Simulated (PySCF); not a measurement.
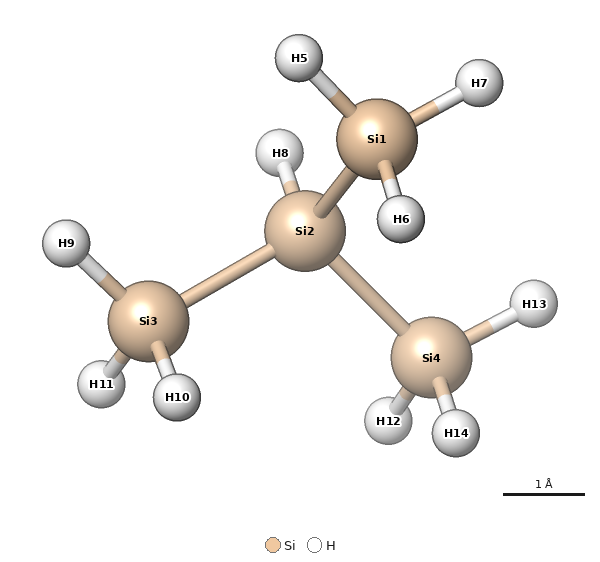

The structure (ball-and-stick view, seen at a tilt; atoms are numbered from 1 in the order of the input).

**Core-level calculation, with input and output: Si4H10**

Si4H10, SMILES [SiH3][SiH]([SiH3])[SiH3], computed with delta-SCF UKS PBE, pcX-2 on the ionised atom, pcseg-1 elsewhere, spin-free X2C (PySCF 2.14.0).

Figures and captions count atoms from 1; the log counts them from 0 in places.

## Input
```
{"job": {"kind": "xps", "xc": "PBE"}, "charge": 0, "multiplicity": 1}
Si     0.011643     2.000213    -0.817014
Si     0.075949     0.154813     0.628015
Si     1.881405    -1.215787     0.029479
Si    -1.915547    -1.055934     0.388046
H      1.269777     2.802247    -0.715784
H     -0.130612     1.503687    -2.221038
H     -1.153035     2.882981    -0.499586
H      0.228534     0.620982     2.044643
H      3.173027    -0.471861     0.149802
H      1.702988    -1.644881    -1.392510
H      1.940194    -2.432868     0.896221
H     -1.910556    -2.270258     1.261126
H     -3.101234    -0.214017     0.737329
H     -2.040667    -1.490110    -1.038213
```

The first line tells a small driver script what to run in PySCF; the rest is the geometry in Å.

Machine: 1 CPU thread, shared host.

Launched with:
```bash
OMP_NUM_THREADS=1 python <driver script> task.json out
```

## What the program printed
```
ground state, core basis on atom 0 (Si), 164 functions
  cycle   1  E = -1165.58233255  |g| = 1.65e-01
  cycle   2  E = -1165.59028282  |g| = 6.53e-02
  cycle   3  E = -1165.59158303  |g| = 2.91e-02
  cycle   4  E = -1165.59193450  |g| = 6.73e-03
  cycle   5  E = -1165.59195253  |g| = 1.00e-03
  cycle   6  E = -1165.59195117  |g| = 3.61e-04
  E(ground) = -1165.59217993 Eh
hole in Si 1s of atom 0
  cycle   1  E = -1096.76597366  |g| = 4.42e+00
  cycle   2  E = -1096.13648369  |g| = 2.51e+00
  cycle   3  E = -1096.88495941  |g| = 1.06e+00
  cycle   4  E = -1097.70028190  |g| = 4.59e-01
  cycle   5  E = -1097.86011895  |g| = 1.10e-01
  cycle   6  E = -1097.86770904  |g| = 4.09e-02
  cycle   7  E = -1097.86912622  |g| = 5.16e-03
  cycle   8  E = -1097.86914852  |g| = 1.97e-03
  cycle   9  E = -1097.86914926  |g| = 4.96e-04
  E(ion) = -1097.86944248 Eh   <S^2> = 0.7515   hole on atom = 1.000   binding energy = 1842.830 eV
hole in Si 2p of atom 0
  cycle   1  E = -1161.35160619  |g| = 1.23e+00
  cycle   2  E = -1160.83147394  |g| = 1.37e+00
  cycle   3  E = -1161.60209761  |g| = 3.21e-01
  cycle   4  E = -1161.68404496  |g| = 1.29e-01
  cycle   5  E = -1161.69703193  |g| = 3.32e-02
  cycle   6  E = -1161.69788241  |g| = 4.40e-03
  cycle   7  E = -1161.69789577  |g| = 2.66e-03
  cycle   8  E = -1161.69790198  |g| = 4.14e-04
  E(ion) = -1161.69816579 Eh   <S^2> = 0.7522   hole on atom = 1.002   binding energy = 105.962 eV
  2p3/2 = 105.746 eV   2p1/2 = 106.368 eV
ground state, core basis on atom 1 (Si), 164 functions
  cycle   1  E = -1165.59019167  |g| = 2.65e-01
  cycle   2  E = -1165.59018355  |g| = 3.29e-02
  cycle   3  E = -1165.59006664  |g| = 3.14e-02
  cycle   4  E = -1165.59034973  |g| = 6.47e-03
  cycle   5  E = -1165.59036467  |g| = 5.95e-04
  cycle   6  E = -1165.59036349  |g| = 1.62e-04
  E(ground) = -1165.59053155 Eh
hole in Si 1s of atom 1
  cycle   1  E = -1096.76542625  |g| = 4.42e+00
  cycle   2  E = -1096.31182748  |g| = 2.48e+00
  cycle   3  E = -1096.92039441  |g| = 1.08e+00
  cycle   4  E = -1097.72190929  |g| = 4.69e-01
  cycle   5  E = -1097.88518275  |g| = 4.93e-02
  cycle   6  E = -1097.88580595  |g| = 2.34e-02
  cycle   7  E = -1097.88624832  |g| = 4.24e-03
  cycle   8  E = -1097.88626205  |g| = 1.49e-03
  cycle   9  E = -1097.88626281  |g| = 3.16e-04
  E(ion) = -1097.88649009 Eh   <S^2> = 0.7516   hole on atom = 1.000   binding energy = 1842.321 eV
hole in Si 2p of atom 1
  cycle   1  E = -1161.35159595  |g| = 1.24e+00
  cycle   2  E = -1160.79891005  |g| = 1.42e+00
  cycle   3  E = -1161.62457390  |g| = 3.17e-01
  cycle   4  E = -1161.70089040  |g| = 1.18e-01
  cycle   5  E = -1161.71172924  |g| = 6.98e-03
  cycle   6  E = -1161.71175476  |g| = 2.27e-03
  cycle   7  E = -1161.71176075  |g| = 4.63e-04
  E(ion) = -1161.71197821 Eh   <S^2> = 0.7519   hole on atom = 1.002   binding energy = 105.541 eV
  2p3/2 = 105.340 eV   2p1/2 = 105.962 eV
```

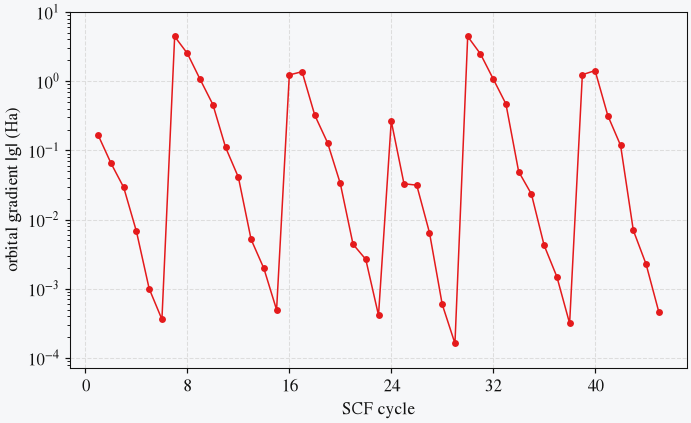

Convergence of the self-consistent field: orbital gradient |g| against the SCF cycle. All cycles printed in the log are drawn one after another.

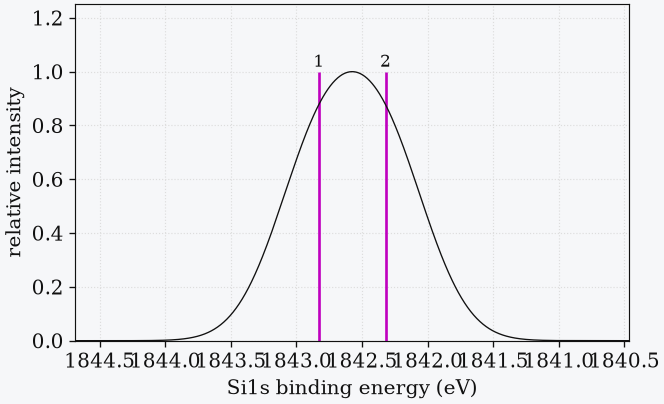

Si1s binding energies by ΔSCF of the atoms computed, labelled by atom number, with a Gaussian envelope of 0.8 eV full width. They run from 1842.32 eV (atom 2) to 1842.83 eV (atom 1).

## Key numbers

```tsv
quantity	value
outcome	converged
wall time	12 s
peak memory	0.54 GiB
```

Hardware used: one thread of Arm Neoverse V2. The machine was shared with other jobs.
